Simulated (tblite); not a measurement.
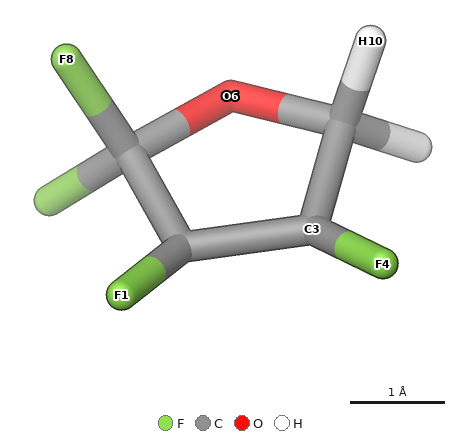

C4H2F4O (charge −1, multiplicity 2), before the relaxation. A stick model, seen from a free direction.

Method: tblite 0.8.0, GFN2-xTB geometry optimisation, gas phase.

```xyz
11

F     0.5057    2.3149    0.3422
C     0.3591    1.0685   -0.1335
C    -0.9016    0.5350   -0.4607
F    -2.0259    1.2849   -0.3441
C    -0.8627   -0.9293   -0.2674
O     0.5106   -1.2782   -0.0910
C     1.2165   -0.0755    0.2560
F     1.4760   -0.1220    1.5931
F     2.4078   -0.0970   -0.3887
H    -1.4301   -1.2337    0.6164
H    -1.2500   -1.4648   -1.1482
```

Q: What does the optimiser find from here?

A: The largest move after the best rigid fit is that of F1, 0.51 Å. By element the largest moves are F 0.51 Å, C 0.39 Å, H 0.32 Å, O 0.28 Å. Among the contacts that change: O6–C7 1.437 → 1.361 Å, C3–F4 1.356 → 1.426 Å, C7–F9 1.355 → 1.413 Å, F1–C2 1.342 → 1.397 Å. Bond angles that change, for instance: F4–C3–C5 123.9° → 111.0°, F8–C7–F9 107.4° → 99.4°, F1–C2–C7 124.1° → 116.3°. The energy falls by 15.4 kcal/mol in 64 geometry steps. The run took 0.26 s on 1 thread of Arm Neoverse V2 (shared host).

Final geometry:

```xyz
11

F     0.8097    2.3090   -0.0656
C     0.2211    1.0779    0.2345
C    -0.9179    0.6012   -0.5072
F    -2.1931    1.1225   -0.1391
C    -0.8772   -0.8969   -0.3355
O     0.4303   -1.2119    0.1666
C     1.1330   -0.0637    0.3695
F     1.7524   -0.1506    1.6146
F     2.2783   -0.0763   -0.4580
H    -1.6316   -1.2669    0.3765
H    -0.9997   -1.4415   -1.2823
```

The end point in the same view:

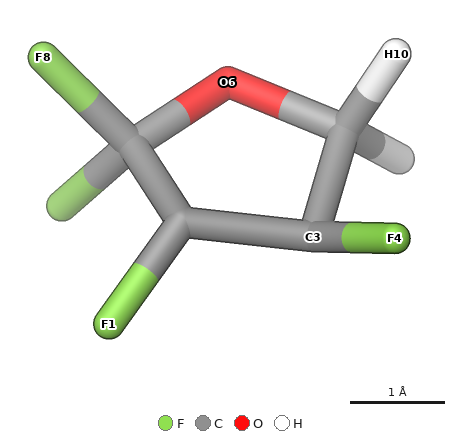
